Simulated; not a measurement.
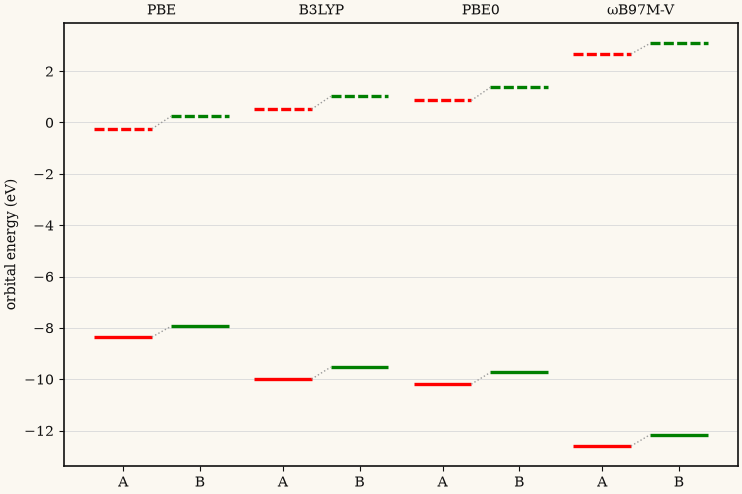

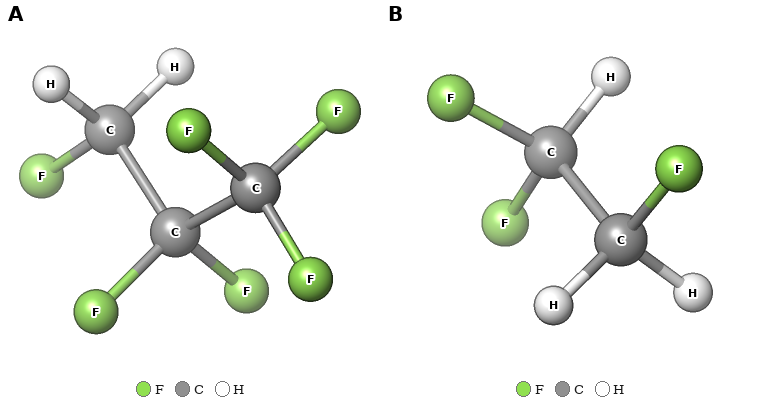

One change: A, C₃H₂F₆ (SMILES FCC(F)(F)C(F)(F)F), becomes B, C₂H₃F₃ (SMILES FCC(F)F). CF₃ (bound through C) on C is replaced by H. HOMO (solid) and LUMO (dashed) computed in def2-TZVPP at PBE0-D4/def2-TZVP geometries, both minima by their frequencies, gas phase. Empty levels above zero depend strongly on the basis.

Q: What does the change do to HOMO and LUMO?

A: PBE: the HOMO rises by 0.42 eV, the LUMO rises by 0.49 eV, and the separation goes from 8.11 to 8.18 eV. B3LYP: the HOMO rises by 0.47 eV, the LUMO rises by 0.50 eV, and the separation goes from 10.51 to 10.55 eV. PBE0: the HOMO rises by 0.46 eV, the LUMO rises by 0.51 eV, and the separation goes from 11.05 to 11.11 eV. ωB97M-V: the HOMO rises by 0.44 eV, the LUMO rises by 0.42 eV, and the separation goes from 15.27 to 15.25 eV.

Q: Do the functionals agree on the effect?

A: They agree on the direction for both levels; the HOMO shift lies between 0.42 and 0.47 eV and the LUMO shift between 0.42 and 0.51 eV, while the separations themselves differ by up to 7.2 eV between functionals.

Caveats: one conformer of each flexible molecule.
